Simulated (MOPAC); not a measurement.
Excited-state calculation of CH$_{6}$GeO$_{2}$

System: CH$_{6}$GeO$_{2}$.
Method: PM6-D3H4X, closed shell, dispersion D3H4X, COSMO solvent dmso (MOPAC 23.2.5).

The geometry comes from this level: GFN2-xTB.

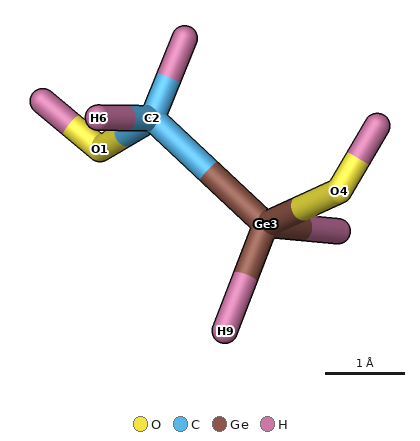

The structure (stick view, seen at a tilt; atoms are numbered from 1 in the order of the input). Sticks mark near contacts.

The input (job.mop)
```
MECI C.I.=(23,1) EPS=46.8 ITRY=68 1SCF PM6-D3H4X AUX(PRECISION=6) T=10M THREADS=1
CH6GeO2 charge 0

O -1.932090 1 0.363150 1 -0.136930 1
C -0.569970 1 0.739110 1 -0.229270 1
Ge 0.467980 1 -0.829740 1 0.423940 1
O 2.180450 1 -0.497730 1 0.288150 1
H -2.487240 1 1.098590 1 -0.418930 1
H -0.360430 1 1.621160 1 0.389260 1
H -0.305580 1 0.996380 1 -1.264440 1
H 0.135690 1 -2.072630 1 -0.362200 1
H 0.326660 1 -1.065230 1 1.892540 1
H 2.544530 1 -0.353060 1 -0.582120 1
```

Run on 1 thread of Intel Xeon (Sapphire Rapids), 16 GiB of memory available, shared host.

Command:
```bash
mopac job.mop
```

The program's output
```
MOPAC v23.2.5
PM6-D3H4X CALCULATION RESULTS

 *  PM6-D3H4   - CORRECT DISPERSION AND HYDROGEN BOND TERMS USING THE D3H4 METHOD
 *  C.I.=(N,M) - 1 DOUBLY FILLED LEVELS USED IN A C.I. INVOLVING 23 M.O.'S
 *  EPS=46.8   - USE COSMO IMPLICIT SOLVATION MODEL
 *  1SCF       - DO 1 SCF AND THEN STOP
 *  THREADS=1  - MULTI-THREADING NOT USED
 *  ITRY=      - DO A MAXIMUM OF    68 ITERATIONS FOR SCF
 *  AUX        - OUTPUT AUXILIARY INFORMATION
 *  MECI       - M.E.C.I. WORKING TO BE PRINTED
MECI C.I.=(23,1) EPS=46.8 ITRY=68 1SCF PM6-D3H4X AUX(PRECISION=6) T=10M THREADS=1
 CH6GeO2 charge 0

   ATOM   CHEMICAL          X               Y               Z
  NUMBER   SYMBOL      (ANGSTROMS)     (ANGSTROMS)     (ANGSTROMS)

     1       O         -1.93209000  *   0.36315000  *  -0.13693000  *
     2       C         -0.56997000  *   0.73911000  *  -0.22927000  *
     3      Ge          0.46798000  *  -0.82974000  *   0.42394000  *
     4       O          2.18045000  *  -0.49773000  *   0.28815000  *
     5       H         -2.48724000  *   1.09859000  *  -0.41893000  *
     6       H         -0.36043000  *   1.62116000  *   0.38926000  *
     7       H         -0.30558000  *   0.99638000  *  -1.26444000  *
     8       H          0.13569000  *  -2.07263000  *  -0.36220000  *
     9       H          0.32666000  *  -1.06523000  *   1.89254000  *
    10       H          2.54453000  *  -0.35306000  *  -0.58212000  *

          CARTESIAN COORDINATES

    NO.       ATOM           X           Y           Z

     1         O         -1.9321      0.3632     -0.1369
     2         C         -0.5700      0.7391     -0.2293
     3        Ge          0.4680     -0.8297      0.4239
     4         O          2.1804     -0.4977      0.2882
     5         H         -2.4872      1.0986     -0.4189
     6         H         -0.3604      1.6212      0.3893
     7         H         -0.3056      0.9964     -1.2644
     8         H          0.1357     -2.0726     -0.3622
     9         H          0.3267     -1.0652      1.8925
    10         H          2.5445     -0.3531     -0.5821

           Empirical Formula: C H6 O2 Ge  =    10 atoms

      MOLECULAR POINT GROUP   :   C1

      RHF CALCULATION, NO. OF DOUBLY OCCUPIED LEVELS = 13

          Number of doubly-occupied levels requested in C.I.: 1
          Total number of M.O.s requested in C.I.:           23
          Calculated number of empty M.O.s requested in C.I.:22
          Index of highest M.O. requested in C.I.:           35
          Number of M.O.s in system:                         22

          NUMBER OF M.O.s REQUESTED IN C.I. IS GREATER THAN THE NUMBER OF ORBITALS

 *                                                                            *
 *     Error and normal termination messages reported in this calculation     *
 *                                                                            *
 * NUMBER OF M.O.s REQUESTED IN C.I. IS GREATER THAN THE NUMBER OF ORBITALS   *
 * JOB ENDED NORMALLY                                                         *
 *                                                                            *

 TOTAL JOB TIME:             0.00 SECONDS

 == MOPAC DONE ==
```

What the run reported

| quantity | value |
| --- | --- |
| outcome | refused by the program |

Some settings of this run were drawn to be unusual or wrong. The program refused the input: “NUMBER OF M.O.s REQUESTED IN C.I. IS GREATER THAN THE NUMBER OF ORBITALS”
